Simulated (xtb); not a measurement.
**Run report: C2H5ClSSi, geometry relaxation (part 1 of 5)**

The run: geometry relaxation of C2H5ClSSi, SMILES C=C(Cl)[SiH2]S. Method and program: GFN2-xTB (xtb 6.7.1).

The geometry: force field.

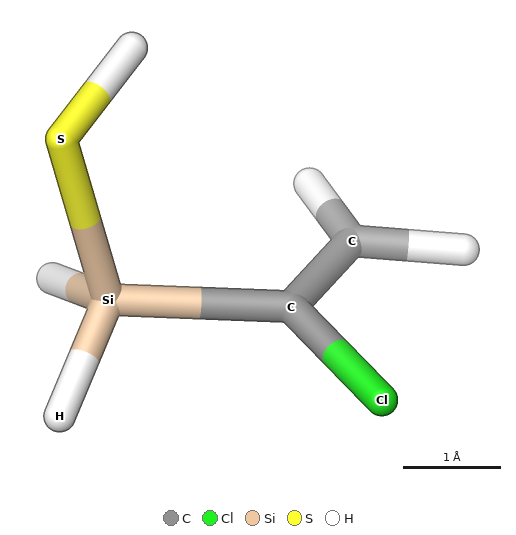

*The structure as given in the input (stick view, seen at a tilt).*

Bond lengths as drawn: C–C 1.31 Å, C–Cl 1.76 Å, C–H 1.05 to 1.16 Å, C–Si 1.90 Å, H–S 1.37 Å, H–Si 1.41 to 1.50 Å and S–Si 2.09 Å.

**The input (coord)**
```
$coord
     -2.596483695236      1.259313489451      0.946563815825  c
     -0.673309418204      1.400287058348     -0.613972017891  c
      0.079557469847      4.342779607002     -1.955110648538  cl
      1.406145209334     -1.426932196705     -1.376476509177  si
      4.174593981911     -1.775397694086      1.409357743746  s
     -3.771893344753      3.071938788192      1.326776712100  h
     -3.285477840274     -0.378134197538      1.833979203949  h
     -0.259648369524     -3.717658204976     -1.226243282270  h
      2.447762249228     -1.238148556855     -3.831041772454  h
      2.635789998628     -1.634613097801      3.491835933083  h
$end
```

Run as:
```bash
xtb coord --gfn 2 --opt --json --parallel 1 > out.txt 2> xtb.err
```

**Output**
```
* xtb version 6.7.1
   ID    Z sym.   atoms
    1    6 c      1, 2
    2   17 cl     3
    3   14 si     4
    4   16 s      5
    5    1 h      6-10

           -------------------------------------------------
          |                Calculation Setup                |
           -------------------------------------------------

          program call               : xtb coord --gfn 2 --opt --json --parallel 1
          coordinate file            : coord
          omp threads                :                     1

           -------------------------------------------------
          |                 G F N 2 - x T B                 |
           -------------------------------------------------

      * Hamiltonian:
        H0-scaling (s, p, d)           1.850000    2.230000    2.230000
        zeta-weighting                 0.500000
      * Dispersion:
        s8                             2.700000
        a1                             0.520000
        a2                             5.000000
        s9                             5.000000
      * Repulsion:
        kExp                           1.500000    1.000000
        rExp                           1.000000
      * Coulomb:
        alpha                          2.000000
        third order                    shell-resolved
        anisotropic                    true
        a3                             3.000000
        a5                             4.000000
        cn-shift                       1.200000
        cn-exp                         4.000000
        max-rad                        5.000000

          ...................................................
          :                      SETUP                      :
          :.................................................:
          :  # basis functions                  43          :
          :  # atomic orbitals                  40          :
          :  # shells                           18          :
          :  # electrons                        30          :
          :  max. iterations                   250          :
          :  Hamiltonian                  GFN2-xTB          :
          :  restarted?                      false          :
          :  GBSA solvation                  false          :
          :  PC potential                    false          :
          :  electronic temp.          300.0000000     K    :
          :  accuracy                    1.0000000          :
          :  -> integral cutoff          0.2500000E+02      :
          :  -> integral neglect         0.1000000E-07      :
          :  -> SCF convergence          0.1000000E-05 Eh   :
          :  -> wf. convergence          0.1000000E-03 e    :
          :  Broyden damping             0.4000000          :
          :  net charge                          0          :
          :  unpaired electrons                  0          :
          ...................................................

 iter      E             dE          RMSdq      gap      omega  full diag
   1    -16.3804853 -0.163805E+02  0.682E+00    4.68       0.0  T
   2    -16.4684219 -0.879366E-01  0.303E+00    3.73       1.0  T
   3    -16.4725499 -0.412798E-02  0.222E+00    3.84       1.0  T
   4    -16.4768838 -0.433398E-02  0.105E+00    3.87       1.0  T
   5    -16.4797016 -0.281779E-02  0.517E-01    3.83       1.0  T
   6    -16.4801722 -0.470541E-03  0.365E-01    3.85       1.0  T
   7    -16.4805581 -0.385935E-03  0.136E-01    3.85       1.0  T
   8    -16.4805863 -0.281996E-04  0.806E-02    3.85       1.0  T
   9    -16.4806022 -0.158946E-04  0.418E-02    3.86       1.0  T
  10    -16.4806081 -0.591184E-05  0.186E-02    3.86       1.7  T
  11    -16.4806095 -0.139668E-05  0.792E-03    3.87       4.0  T
  12    -16.4806096 -0.927545E-07  0.565E-03    3.87       5.6  T
  13    -16.4806097 -0.730809E-07  0.113E-03    3.87      28.1  T
  14    -16.4806097 -0.207330E-08  0.727E-04    3.87      43.5  T
  15    -16.4806097 -0.200629E-08  0.246E-04    3.87     128.4  T

   *** convergence criteria satisfied after 15 iterations ***

         #    Occupation            Energy/Eh            Energy/eV
      -------------------------------------------------------------
         1        2.0000           -1.0560376             -28.7362
       ...           ...                  ...                  ...
         9        2.0000           -0.4753241             -12.9342
        10        2.0000           -0.4561908             -12.4136
        11        2.0000           -0.4446813             -12.1004
        12        2.0000           -0.4373404             -11.9006
        13        2.0000           -0.4127962             -11.2328
        14        2.0000           -0.4073190             -11.0837
        15        2.0000           -0.3938839             -10.7181 (HOMO)
        16                         -0.2517843              -6.8514 (LUMO)
        17                         -0.2123191              -5.7775
        18                         -0.1991862              -5.4201
        19                         -0.1849538              -5.0328
        20                         -0.1762739              -4.7967
       ...                                ...                  ...
        40                          0.8252638              22.4566
      -------------------------------------------------------------
                  HL-Gap            0.1420995 Eh            3.8667 eV
             Fermi-level           -0.3228341 Eh           -8.7848 eV

 SCC (total)                   0 d,  0 h,  0 min,  0.008 sec
 SCC setup                      ...        0 min,  0.000 sec (  0.916%)
 Dispersion                     ...        0 min,  0.000 sec (  0.382%)
 classical contributions        ...        0 min,  0.000 sec (  0.180%)
 integral evaluation            ...        0 min,  0.001 sec ( 15.240%)
 iterations                     ...        0 min,  0.004 sec ( 55.100%)
 molecular gradient             ...        0 min,  0.002 sec ( 27.283%)
 printout                       ...        0 min,  0.000 sec (  0.803%)

         :::::::::::::::::::::::::::::::::::::::::::::::::::::
         ::                     SUMMARY                     ::
         :::::::::::::::::::::::::::::::::::::::::::::::::::::
         :: total energy             -16.336752994143 Eh    ::
         :: gradient norm              0.090811596148 Eh/a0 ::
         :: HOMO-LUMO gap              3.866724657871 eV    ::
         ::.................................................::
         :: SCC energy               -16.480594484385 Eh    ::
         :: -> isotropic ES            0.024172396772 Eh    ::
         :: -> anisotropic ES         -0.000358237032 Eh    ::
         :: -> anisotropic XC          0.006036040671 Eh    ::
         :: -> dispersion             -0.008140335348 Eh    ::
         :: repulsion energy           0.143841490243 Eh    ::
         :: add. restraining           0.000000000000 Eh    ::
         :: total charge              -0.000000000000 e     ::
         :::::::::::::::::::::::::::::::::::::::::::::::::::::

      -----------------------------------------------------------
     |                   =====================                   |
     |                        A N C O P T                        |
     |                   =====================                   |
     |               Approximate Normal Coordinate               |
     |                Rational Function Optimizer                |
      -----------------------------------------------------------
      -----------------------------------------------------------
     |                   =====================                   |
     |                        A N C O P T                        |
     |                   =====================                   |
     |               Approximate Normal Coordinate               |
     |                Rational Function Optimizer                |
      -----------------------------------------------------------

          ...................................................
          :                      SETUP                      :
          :.................................................:
          :   optimization level            normal          :
          :   max. optcycles                   200          :
          :   ANC micro-cycles                  20          :
          :   degrees of freedom                24          :
          :.................................................:
          :   RF solver                   davidson          :
          :   write xtbopt.log                true          :
          :   linear?                        false          :
          :   energy convergence         0.5000000E-05 Eh   :
          :   grad. convergence          0.1000000E-02 Eh/α :
          :   maxmium RF displ.          1.0000000          :
          :   Hlow (freq-cutoff)         0.1000000E-01      :
          :   Hmax (freq-cutoff)         5.0000000          :
          :   S6 in model hess.         20.0000000          :
          ...................................................

generating ANC from exact Hessian ...
Using Lindh-Hessian (1995)
 Shifting diagonal of input Hessian by    9.1554509979852004E-003
 Lowest  eigenvalues of input Hessian
    0.000000    0.000000    0.000000    0.000000    0.000000    0.000000
    0.010000    0.010565    0.011970    0.014931    0.016704    0.017329
    0.019281    0.025200    0.032727    0.037759    0.041439    0.057813
 Highest eigenvalues
    0.596572    0.703576    0.720493    1.048850    1.317410    1.866056

........................................................................
.............................. CYCLE    1 ..............................
........................................................................

 iter      E             dE          RMSdq      gap      omega  full diag
   1    -16.4806097 -0.164806E+02  0.126E-04    3.87       0.0  T
   2    -16.4806097 -0.117879E-10  0.682E-05    3.87     463.4  T
   3    -16.4806097 -0.287770E-12  0.707E-05    3.87     447.0  T
     SCC iter.                  ...        0 min,  0.001 sec
     gradient                   ...        0 min,  0.002 sec
 * total energy  :   -16.3367530 Eh     change       -0.1642810E-09 Eh
   gradient norm :     0.0908118 Eh/α   predicted     0.0000000E+00 (-100.00%)
   displ. norm   :     0.2450243 α      lambda       -0.1272949E-01
   maximum displ.:     0.1305486 α      in ANC's #7, #17, #5, ...

........................................................................
.............................. CYCLE    2 ..............................
........................................................................

 iter      E             dE          RMSdq      gap      omega  full diag
   1    -16.4837730 -0.164838E+02  0.818E-01    3.69       0.0  T
   2    -16.4838674 -0.944660E-04  0.515E-01    3.60       1.0  T
   3    -16.4838198  0.476130E-04  0.176E-01    3.54       1.0  T
   4    -16.4838475 -0.277396E-04  0.101E-01    3.54       1.0  T
   5    -16.4838971 -0.495901E-04  0.456E-02    3.54       1.0  T
   6    -16.4838986 -0.141141E-05  0.335E-02    3.55       1.0  T
   7    -16.4839003 -0.172001E-05  0.167E-02    3.55       1.9  T
   8    -16.4839005 -0.253984E-06  0.925E-03    3.54       3.4  T
   9    -16.4839007 -0.155638E-06  0.403E-03    3.54       7.8  T
  10    -16.4839007 -0.415995E-07  0.119E-03    3.54      26.6  T
  11    -16.4839007 -0.257840E-08  0.598E-04    3.54      52.9  T
  12    -16.4839007 -0.984667E-09  0.351E-04    3.54      90.0  T
     SCC iter.                  ...        0 min,  0.003 sec
     gradient                   ...        0 min,  0.002 sec
 * total energy  :   -16.3443582 Eh     change       -0.7605164E-02 Eh
   gradient norm :     0.0353510 Eh/α   predicted    -0.6746868E-02 ( -11.29%)
   displ. norm   :     0.2078354 α      lambda       -0.3202661E-02
   maximum displ.:     0.0817377 α      in ANC's #9, #10, #11, ...

........................................................................
.............................. CYCLE    3 ..............................
........................................................................

 iter      E             dE          RMSdq      gap      omega  full diag
   1    -16.4893683 -0.164894E+02  0.456E-01    3.52       0.0  T
   2    -16.4893941 -0.258701E-04  0.272E-01    3.49       1.0  T
   3    -16.4893450  0.491526E-04  0.130E-01    3.48       1.0  T
   4    -16.4894019 -0.568970E-04  0.453E-02    3.48       1.0  T
   5    -16.4894067 -0.485153E-05  0.246E-02    3.48       1.3  T
   6    -16.4894089 -0.220917E-05  0.129E-02    3.48       2.4  T
   7    -16.4894092 -0.256940E-06  0.584E-03    3.48       5.4  T
   8    -16.4894092 -0.523120E-07  0.435E-03    3.48       7.3  T
   9    -16.4894093 -0.690782E-07  0.189E-03    3.48      16.7  T
  10    -16.4894093 -0.115641E-07  0.662E-04    3.48      47.7  T
  11    -16.4894093 -0.747612E-09  0.426E-04    3.48      74.2  T
     SCC iter.                  ...        0 min,  0.003 sec
     gradient                   ...        0 min,  0.002 sec
 * total energy  :   -16.3454961 Eh     change       -0.1137940E-02 Eh
   gradient norm :     0.0141257 Eh/α   predicted    -0.1670498E-02 (  46.80%)
   displ. norm   :     0.1349531 α      lambda       -0.9279551E-03
   maximum displ.:     0.0781555 α      in ANC's #7, #5, #10, ...

........................................................................
.............................. CYCLE    4 ..............................
........................................................................
```

The xtb run behind this (10 atoms in its input) needed 0.16 s on one thread of Intel Xeon Platinum 8488C (Sapphire Rapids). The host was shared with other jobs, which can slow a run.
